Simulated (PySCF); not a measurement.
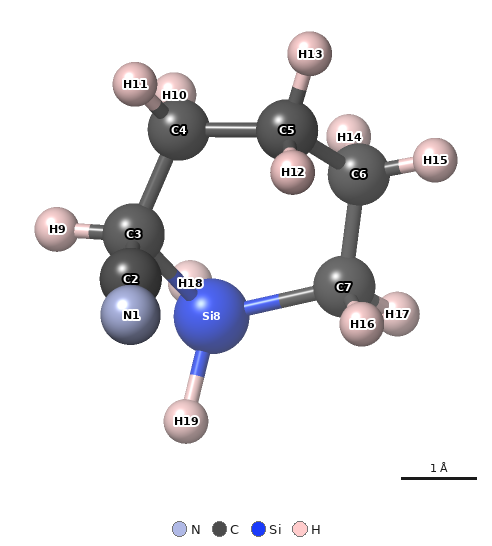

Fig. 1: The structure (ball-and-stick view, seen at a tilt; atoms are numbered from 1 in the order of the input). Bond lengths as drawn: C–C 1.43 to 1.54 Å, C–H 1.09 Å, C–N 1.15 Å, C–Si 1.90 to 1.92 Å and H–Si 1.46 to 1.47 Å.

# Run report: C6H11NSi, NMR shielding calculation

The run: NMR shielding calculation of C6H11NSi. Method and program: GIAO PBE0/IGLO-II NMR shielding, non-relativistic, gas phase (PySCF 2.14.0).

The run did not end well. The geometry comes from this level: GFN2-xTB.

The input
```
{"job": {"kind": "nmr", "xc": "PBE0", "basis": "IGLO-II", "pop": true, "scf": {"max_cycle": 2}}, "charge": 0, "multiplicity": 1}
N      2.135920     0.152068     2.368747
C      1.862991     0.218368     1.258317
C      1.487726     0.303683    -0.119260
C      0.908074    -1.035894    -0.596070
C     -0.380030    -1.412491     0.133988
C     -1.567073    -0.521424    -0.226747
C     -1.410714     0.905847     0.300973
Si     0.186075     1.700760    -0.342492
H      2.392345     0.532911    -0.691161
H      0.714194    -0.972938    -1.670229
H      1.648376    -1.826426    -0.438174
H     -0.207018    -1.366490     1.212472
H     -0.629144    -2.446825    -0.116573
H     -1.684823    -0.500862    -1.313523
H     -2.476099    -0.962836     0.191136
H     -1.393292     0.877536     1.392695
H     -2.284613     1.493787     0.018692
H      0.109400     1.980138    -1.782395
H      0.577900     2.890338     0.412142
```

The first line tells a small driver script what to run in PySCF; the rest is the geometry in Å.

Machine: 1 CPU thread, shared host.

Launch command:
```bash
OMP_NUM_THREADS=1 python <driver script> task.json out
```

Output
```
final grid: 149264 points
cycle   1  E = -579.0177420769  dE =  9.002e-01  |g| = 5.402e-01  |ddm| = 3.325e+00
cycle   2  E = -578.8939173745  dE =  1.238e-01  |g| = 9.251e-01  |ddm| = 1.055e+00
SCF not converged, last energy = -578.8939173745
```

Outcome

```json
{"quantity": "outcome", "value": "not converged"}
{"quantity": "total energy", "value": "−578.893917 hartree"}
{"quantity": "HOMO", "value": "−6.97 eV"}
{"quantity": "LUMO", "value": "0.57 eV"}
{"quantity": "dipole moment", "value": "2.45 D"}
{"quantity": "wall time", "value": "6.5 s"}
{"quantity": "peak memory", "value": "0.85 GiB"}
```

What went wrong

Some settings of this run were drawn to be unusual or wrong. The run did not converge. At least one of its steps failed, so the values that rest on that step are not results.

Hardware used: one thread of Arm Neoverse V2. The machine was shared with other jobs.
